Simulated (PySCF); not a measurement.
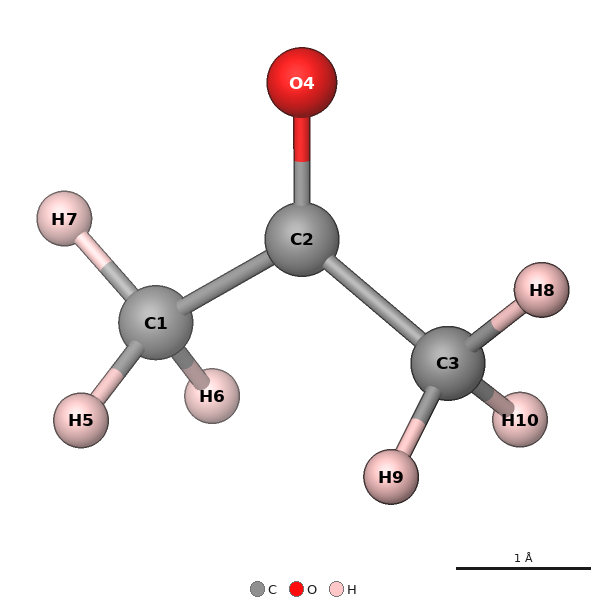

Orthographic view. Depth is shown by fading: the farther an atom, the more it takes the colour of the background. The geometry was computed by an optimisation with PBE0-D3(BJ)/def2-SVP. No frequency run is at hand to confirm it as a minimum.

Give the geometry as a Z-matrix, atoms in numerical order, with these reference atoms: 2 to 1; 3 to 2, 1; 4 to 2, 3, 1; 5 to 1, 2, 4; 6 to 1, 5, 2; 7 to 1, 6, 5; 8 to 3, 2, 4; 9 to 3, 8, 2; 10 to 3, 8, 9.

```
C  
C    1   1.511
C    2   1.510   1   116.4
O    2   1.207   3   121.8   1   179.8
H    1   1.102   2   109.9   4  -115.4
H    1   1.101   5   106.8   2   120.4
H    1   1.097   6   110.0   5  -118.7
H    3   1.097   2   109.7   4     3.0
H    3   1.102   8   109.9   2  -121.9
H    3   1.102   8   109.6   9  -117.1
```

The PBE0-D3(BJ)/def2-SVP geometry optimisation behind this (10 atoms in its input) took 19 s on one thread of Intel Xeon Platinum 8259CL, with a peak memory of 0.35 GiB. The host was shared, so the time is rough.
